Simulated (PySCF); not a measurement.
## Run report: GeHF3, core-level calculation

- system: GeHF3, SMILES [F][GeH]([F])[F]
- method: delta-SCF UKS SCAN, def2-TZVP on the ionised atom, pcseg-1 elsewhere, spin-free X2C (PySCF 2.14.0)

Figures and captions count atoms from 1; the log counts them from 0 in places.

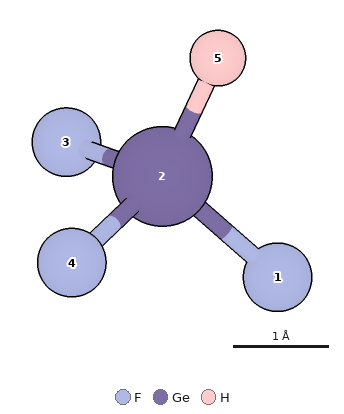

*The structure (ball-and-stick view, seen at an oblique angle; atoms are numbered from 1 in the order of the input). Sticks mark near contacts.*

Input file
```
{"job": {"kind": "xps", "basis": "def2-TZVP"}, "charge": 0, "multiplicity": 1}
F      1.617165     0.398774    -0.521286
Ge     0.046809    -0.011726     0.026225
F     -0.967598     1.308540    -0.376874
F     -0.472886    -1.330291    -0.934860
H      0.019072    -0.335411     1.508058
```

The first line tells a small driver script what to run in PySCF; the rest is the geometry in Å.

Run on 1 CPU thread, shared host.

Launch command:
```bash
OMP_NUM_THREADS=1 python <driver script> task.json out
```

Log
```
ground state, core basis on atom 0 (F), 91 functions
  cycle   1  E = -2394.22460208  |g| = 9.45e-01
  cycle   2  E = -2393.71071270  |g| = 2.01e+00
  cycle   3  E = -2394.37249234  |g| = 8.72e-02
  cycle   4  E = -2394.37254952  |g| = 9.91e-02
  cycle   5  E = -2394.37401572  |g| = 1.49e-02
  cycle   6  E = -2394.37406329  |g| = 2.81e-03
  cycle   7  E = -2394.37406663  |g| = 4.77e-04
  E(ground) = -2394.49149388 Eh
hole in F 1s of atom 0
  cycle   1  E = -2368.00633123  |g| = 2.46e+00
  cycle   2  E = -2367.98096924  |g| = 1.86e+00
  cycle   3  E = -2368.78782363  |g| = 5.13e-01
  cycle   4  E = -2368.79522083  |g| = 4.84e-01
  cycle   5  E = -2368.87455971  |g| = 3.87e-02
  cycle   6  E = -2368.87515276  |g| = 7.02e-03
  cycle   7  E = -2368.87518533  |g| = 2.15e-03
  cycle   8  E = -2368.87518657  |g| = 1.32e-03
  cycle   9  E = -2368.87518713  |g| = 7.29e-04
  cycle  10  E = -2368.87518590  |g| = 6.14e-05
  E(ion) = -2369.00107607 Eh   <S^2> = 0.7562   hole on atom = 1.000   binding energy = 693.630 eV
```

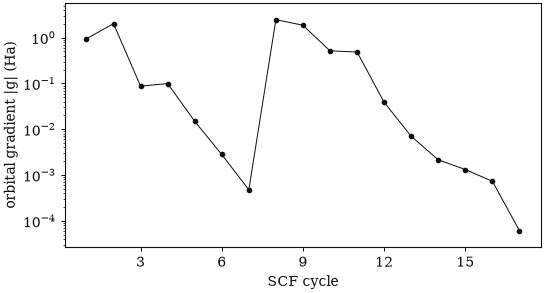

*Convergence of the self-consistent field: orbital gradient |g| against the SCF cycle.*

All cycles printed in the log are drawn one after another.

Key numbers

- outcome: converged
- wall time: 2.2 s
- peak memory: 0.36 GiB

Hardware: one thread of Arm Neoverse V1. The machine was shared with other jobs.
